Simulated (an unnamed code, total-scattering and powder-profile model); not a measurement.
# ZnCr2As2: what the settings do to G(r)

Space group P-3m1 (no. 164), a = 4.4260 Å, c = 4.9941 Å.

| site | atom | x | y | z |
| --- | --- | --- | --- | --- |
| 2d | As | 2/3 | 1/3 | 0.3043 |
| 1a | Zn | 0 | 0 | 0 |
| 2d | Cr | 2/3 | 1/3 | 0.8087 |

The structure is made up (other elements in a known structure type) and was relaxed with DFT (PBE) in that symmetry; it need not be stable.

G(r) = 4πr[ρ(r) − ρ₀] is calculated in real space: each pair gives a Gaussian of variance (Ui + Uj)(1 − δ₂/r² + Qbroad²r²) and weight bi bj/⟨b⟩², damped by exp(−(Qdamp r)²/2) and cut at Qmax. Base settings: neutron weights, Uiso As 0.0084, Zn 0.0078, Cr 0.0096 Å², Qmax 40 Å⁻¹, Qdamp 0.006 Å⁻¹, Qbroad 0.01 Å⁻¹, δ₂ 2.5 Å², r up to 8.0 Å.

Maxima of clear prominence from the shortest distance on (24 at most), r in Å (G in Å⁻²): 2.63 (3.6), 2.98 (2.4), 4.39 (3.4), 5.10 (6.0), 6.12 (-1.4), 6.76 (5.9), 7.58 (2.0).

Change: Qmax to 35.

Maxima: 2.63 (3.6), 2.98 (2.4), 4.39 (3.4), 5.10 (6.0), 6.12 (-1.4), 6.76 (5.9), 7.58 (2.0). Against the base, the maximum nearest 2.63 Å goes from 3.6 to 3.6 Å⁻² (shells may merge or split there), the r.m.s. of G beyond 5.6 Å goes from 2.73 to 2.73 and the largest change of G is -0.0 Å⁻², at 2.6 Å. Qmax sets the resolution: a lower cut widens all peaks alike and adds ripples of period 2π/Qmax.

Change: the radiation to x-rays.

Maxima: 2.63 (4.2), 4.39 (2.9), 5.10 (6.7), 6.11 (-1.5), 6.76 (6.0), 7.58 (1.6). Against the base, the maximum nearest 2.63 Å goes from 3.6 to 4.2 Å⁻² (shells may merge or split there), the r.m.s. of G beyond 5.6 Å goes from 2.73 to 2.71 and the largest change of G is +0.7 Å⁻², at 5.1 Å. Distances stay, weights change with bi bj.

Change: Qdamp to 0.005.

Maxima: 2.63 (3.6), 2.98 (2.4), 4.39 (3.4), 5.10 (6.0), 6.12 (-1.4), 6.76 (5.9), 7.58 (2.0). Against the base, the maximum nearest 2.63 Å goes from 3.6 to 3.6 Å⁻² (shells may merge or split there), the r.m.s. of G beyond 5.6 Å goes from 2.73 to 2.74 and the largest change of G is +0.0 Å⁻², at 6.8 Å. Qdamp scales G by exp(−(Qdamp r)²/2), so it lowers the near peaks least.

Change: δ₂ to 0.

Maxima: 2.64 (3.1), 4.39 (3.0), 5.10 (5.6), 6.12 (-1.4), 6.76 (5.8), 7.58 (1.9). Against the base, the maximum nearest 2.63 Å goes from 3.6 to 3.1 Å⁻² (shells may merge or split there), the r.m.s. of G beyond 5.6 Å goes from 2.73 to 2.69 and the largest change of G is -0.6 Å⁻², at 2.6 Å. δ₂ narrows mostly the nearest peaks, as correlated motion does.

**Question.** One more setting was changed from the base, and the maxima became 2.71 (3.2), 4.27 (2.0), 5.13 (4.4), 6.80 (5.2), 7.71 (1.7). Which, and how?

Against the base, the maximum nearest 2.63 Å goes from 3.6 to 3.2 Å⁻² (shells may merge or split there), the r.m.s. of G beyond 5.6 Å goes from 2.73 to 2.51, the largest change of G is +2.2 Å⁻², at 4.2 Å and the ripple well below the shortest distance goes from 0.00 to 0.19. The change: Qmax to 8. Qmax sets the resolution: a lower cut widens all peaks alike and adds ripples of period 2π/Qmax.

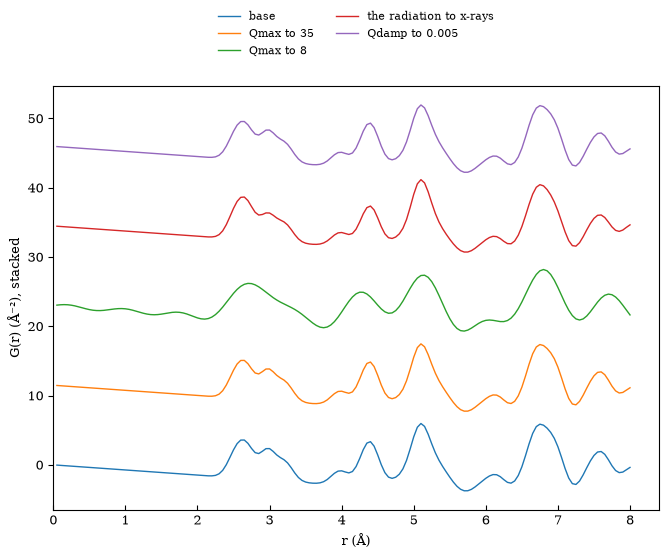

Measured cost of a run of the study that this comes from (unnamed code, cell relaxation, PBE, spin-polarised, ZnCr2As2, 5 atoms, k-mesh 8×8×4, cutoff 420 eV): 1.8 min on 4 threads of Arm Neoverse V1, shared host.

[A formula made up here can match a known compound.]
